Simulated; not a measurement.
**C$_{2}$H$_{9}$BFNSi (SMILES BC(N)(F)C[SiH3]): density, localisation and related maps**

Input file:

```
crystal:
  periodic: [false, false, false]
  atoms:
    - { symbol: B, position_ang: [1.03, -1.4431, -1.321] }
    - { symbol: C, position_ang: [0.2611, -0.7025, -0.077] }
    - { symbol: "N", position_ang: [1.224, -0.3305, 0.9257] }
    - { symbol: F, position_ang: [-0.5448, -1.6079, 0.4624] }
    - { symbol: C, position_ang: [-0.5148, 0.5381, -0.5527] }
    - { symbol: Si, position_ang: [-1.4697, 1.3737, 0.8665] }
    - { symbol: H, position_ang: [1.6367, -2.3842, -1.1726] }
    - { symbol: H, position_ang: [0.9319, -0.9191, -2.4241] }
    - { symbol: H, position_ang: [1.7412, -1.1798, 1.3235] }
    - { symbol: H, position_ang: [1.987, 0.2912, 0.5393] }
    - { symbol: H, position_ang: [-1.2652, 0.2642, -1.296] }
    - { symbol: H, position_ang: [0.1961, 1.3085, -0.9475] }
    - { symbol: H, position_ang: [-2.2501, 2.5486, 0.3316] }
    - { symbol: H, position_ang: [-2.4509, 0.4082, 1.4551] }
    - { symbol: H, position_ang: [-0.5345, 1.784, 1.9161] }
basis:
  gaussian: { orbitals: "6-31G*" }
hamiltonian:
  xc: hf
relax:
  f_tol: 0.015
  max_steps: 40
output:
  orbitals: {}
```

Command:

```sh
dft run input.yaml --threads 2 --pin off --max-ram 3072MiB --backend cpu --events-out ev --progress --plain --runs-dir out
```

The fields are those of the relaxed geometry.

Computed with RHF/6-31G*.

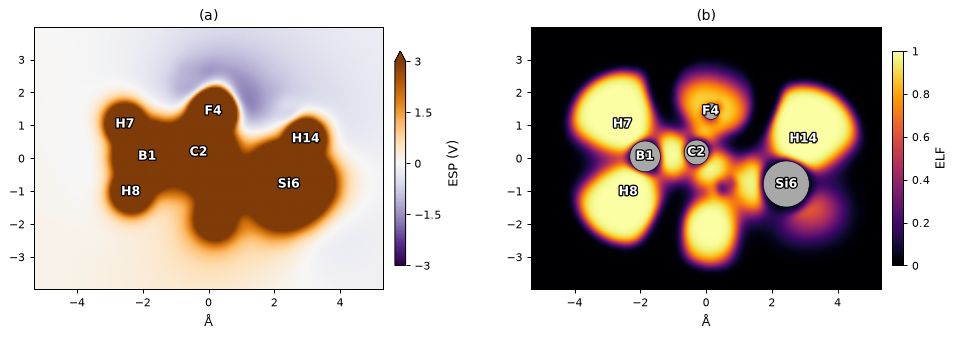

Figure 1. (a) electrostatic potential; (b) ELF on the plane of atoms H7, B1 and H8. Grey discs cover the atomic cores in the ELF map.

> What do the fields say about this system?

- The plane passes through B, C, F, Si and H nuclei.
- C–F (1.38 Å): the ELF peaks at about 0.85 between the atoms, as expected for a shared but strongly polarised pair.
- C–B (1.58 Å): the ELF peaks at about 1 between the atoms, as expected for a covalent bond.
- The ELF also peaks beside F4, away from the bonds: lone-pair regions.
- In this plane, outside the dense part of the molecule, the potential is most negative (−1.6 V) near F4.

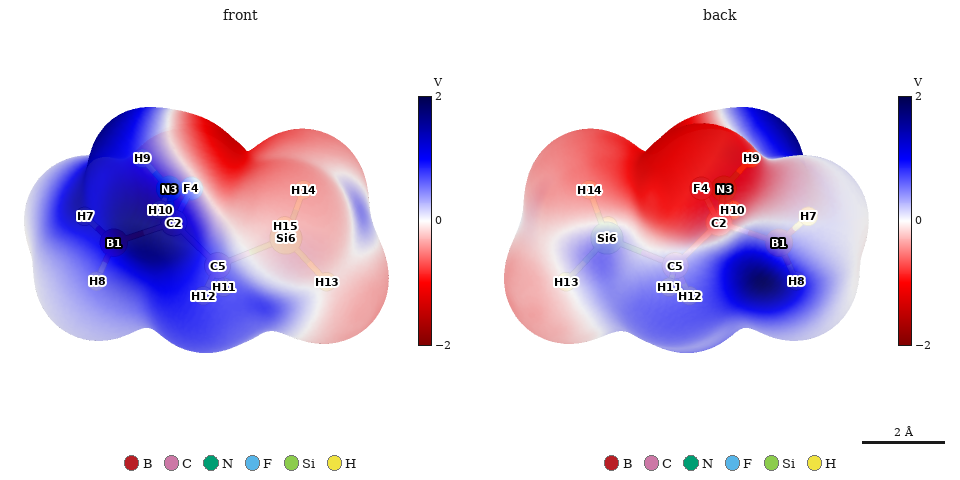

Figure 2. The molecular electrostatic potential painted on the density surface at 0.001 e/bohr³, seen from the front and from behind; red is negative and blue positive.

> Which sites attract a positive test charge, and which a negative one?

A positive charge is drawn to the negative regions and a negative charge to the positive ones. The most negative region (about −1.3 V) lies over N3 and F4, the most positive (about +1.8 V) over B1 and H10.

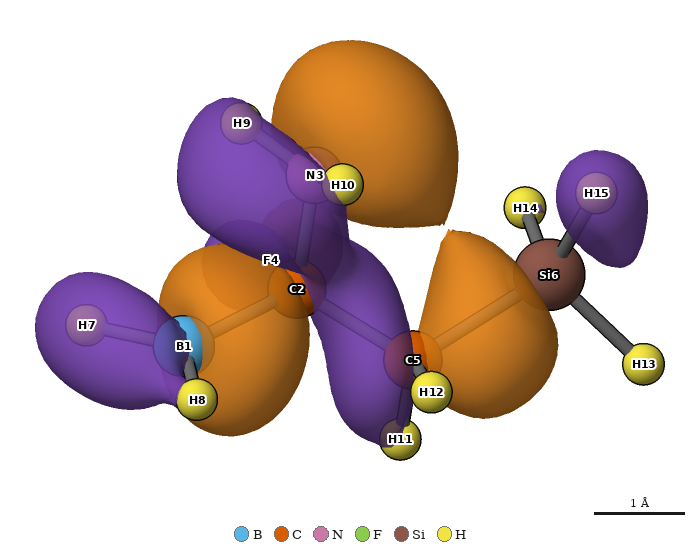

Figure 3. The HOMO at ±0.08 Å⁻³ᐟ² (orange and purple are the two phases), seen at a tilt.

> Describe this orbital and give its energy.

By Hirshfeld shares it lies mainly on N3 (about 40 %), C2 (about 20 %), B1 (about 15 %), C5 (about 10 %) and Si6 (about 5 %). Its energy is −10.52 eV.

Cost: the run behind this (15 atoms in its input) took 49 s of wall time on 2 threads of Arm Neoverse V2, with a peak memory of 0.25 GiB. The host was shared with other jobs. The program was a development build.
